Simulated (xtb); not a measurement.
# As2 (SMILES [As]#[As]): GFN-FF

What is the energy change on altering one bond length of As2 at GFN-FF? 

Program for the calculation: xtb 6.7.1.

7 further runs of the same task are left out: 7 set aside as unsound or not needed.

### 1 The structure to begin with

As2: 2 atoms, total charge 0, spin state singlet. As SMILES, `[As]#[As]`. Geometry: a GFN2-xTB relaxation, a rough one for these elements and not checked as a minimum.

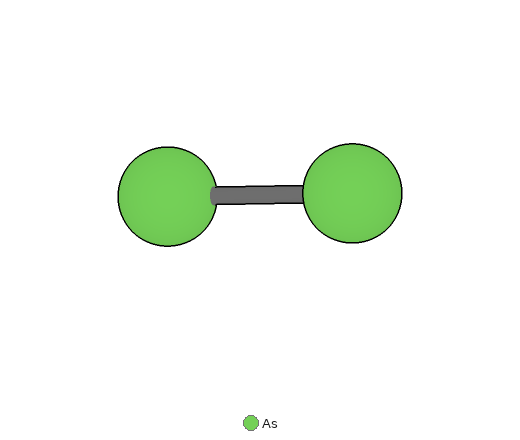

Viewed from a chosen angle; arsenic green.

### 2 Energy and forces at GFN-FF

Input file in.coord:

```
$coord angs
     0.0000000     0.0000000     0.0000000  As
     0.0000000     0.0000000     2.0939700  As
$end
```

The run is started by

```bash
xtb in.coord --grad --gfnff -c 0 > xtb.out 2> xtb.err
```

Log:

```text
* xtb version 6.7.1
[...]
         ::                     SUMMARY                     ::
         :::::::::::::::::::::::::::::::::::::::::::::::::::::
         :: total energy              -0.063796681704 Eh    ::
         :: gradient norm              0.090503147315 Eh/a0 ::
         ::.................................................::
         :: bond energy               -0.095441845014 Eh    ::
         :: angle energy               0.000000000000 Eh    ::
         :: torsion energy             0.000000000000 Eh    ::
         :: repulsion energy           0.032347605574 Eh    ::
         :: electrostat energy         0.000000000000 Eh    ::
         :: dispersion energy         -0.000702442264 Eh    ::
         :: HB energy                  0.000000000000 Eh    ::
         :: XB energy                  0.000000000000 Eh    ::
         :: bonded atm energy          0.000000000000 Eh    ::
         :: external energy            0.000000000000 Eh    ::
         :: add. restraining           0.000000000000 Eh    ::
         :: total charge               0.000000000000 e     ::
[...]
molecular dipole:
                 x           y           z       tot (Debye)
 q only:        0.000       0.000       0.000       0.000
           -------------------------------------------------
          | TOTAL ENERGY               -0.063796681704 Eh   |
          | GRADIENT NORM               0.090503147315 Eh/α |
           -------------------------------------------------
########################################################################
[WARNING] Runtime exception occurred
-1- gfnff_setup: Could not read topology file.
########################################################################
[...]
```

Standard error:

```text
normal termination of xtb
```

Wall time 0.026 s (1 thread of Intel Xeon Platinum 8375C at 2.90GHz (Ice Lake), shared host).

### 3 The distorted shape

Input file mol.xyz:

```xyz
2
As2
As     0.00000     0.00000    -0.62823
As     0.00000     0.00000     2.09397
```

The run is started by

```bash
xtb mol.xyz --gfnff --grad -P 1 | tee mol.out
```

Log:

```text
* xtb version 6.7.1
[...]
         ::                     SUMMARY                     ::
         :::::::::::::::::::::::::::::::::::::::::::::::::::::
         :: total energy              -0.033983680575 Eh    ::
         :: gradient norm              0.072296312609 Eh/a0 ::
         ::.................................................::
         :: bond energy               -0.034775617947 Eh    ::
         :: angle energy               0.000000000000 Eh    ::
         :: torsion energy             0.000000000000 Eh    ::
         :: repulsion energy           0.001489249677 Eh    ::
         :: electrostat energy         0.000000000000 Eh    ::
         :: dispersion energy         -0.000697312304 Eh    ::
         :: HB energy                  0.000000000000 Eh    ::
         :: XB energy                  0.000000000000 Eh    ::
         :: bonded atm energy          0.000000000000 Eh    ::
         :: external energy            0.000000000000 Eh    ::
         :: add. restraining           0.000000000000 Eh    ::
         :: total charge               0.000000000000 e     ::
[...]
molecular dipole:
                 x           y           z       tot (Debye)
 q only:        0.000       0.000       0.000       0.000
           -------------------------------------------------
          | TOTAL ENERGY               -0.033983680575 Eh   |
          | GRADIENT NORM               0.072296312609 Eh/α |
           -------------------------------------------------
########################################################################
[WARNING] Runtime exception occurred
-1- gfnff_setup: Could not read topology file.
########################################################################
[...]
```

Standard error:

```text
normal termination of xtb
```

It took 0.027 s on 1 thread of Intel Xeon Platinum 8375C at 2.90GHz (Ice Lake), shared host.

### 4 What came out

Level: GFN-FF.

| quantity | value |
| --- | --- |
| first shape: steric energy (arbitrary zero) | -0.06380 Eh |
| first shape: dipole moment (from atomic charges) | 0.00 D |
| first shape: dispersion energy | -1.84 kJ/mol |
| first shape: largest force on an atom | 3.291 eV/Å |
| distorted shape: steric energy (arbitrary zero) | -0.03398 Eh |
| distorted shape: dipole moment (from atomic charges) | 0.00 D |
| distorted shape: dispersion energy | -1.83 kJ/mol |
| distorted shape: largest force on an atom | 2.629 eV/Å |
| energy change with the As1–As2 bond stretched from 2.094 to 2.722 Å | 0.811 eV |

With the As1–As2 bond stretched from 2.094 to 2.722 Å the energy rises by 0.81 eV (78.3 kJ/mol). The first shape isn't relaxed at this level, so the change isn't measured from a minimum. The largest force (first shape) is 3.29 eV/Å: the shape isn't a stationary point for this species at this level.
